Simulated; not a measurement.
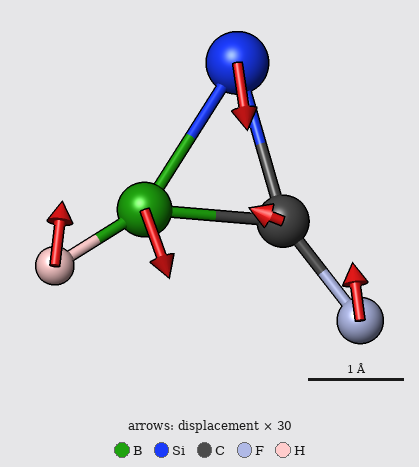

A relaxation of CHBFSi (multiplicity 2). The starting structure is drawn; red arrows show the displacements, magnified 30 times. The two geometries are superimposed by the best rigid fit.

The picture is a ball-and-stick view, seen at a tilt.



These are results of UKS PBE0-D4/def2-TZVP, not measurements. Settings: force threshold 0.005 eV/Å; at most 200 steps.

Question: What happened in the run?

Answer: The atom that moves furthest after the best rigid fit is the B atom (0.026 Å). Largest moves by element: B 0.026 Å, Si 0.025 Å, H 0.024 Å, F 0.021 Å, C 0.014 Å. Some distances before and after: C–Si 1.764 → 1.732 Å, B–H 1.205 → 1.183 Å, B–C 1.521 → 1.499 Å, C–F 1.325 → 1.318 Å. Bond angles that change, for instance: C–B–H 144.7° → 147.9°, Si–B–H 156.3° → 154.0°. After 6 geometry steps the energy has fallen by 0.69 kcal/mol. The largest force component goes from 0.83 to 0.00071 eV/Å. Cost: 22 s on 2 threads of Intel Xeon @ 2.60GHz, with other jobs on the host.
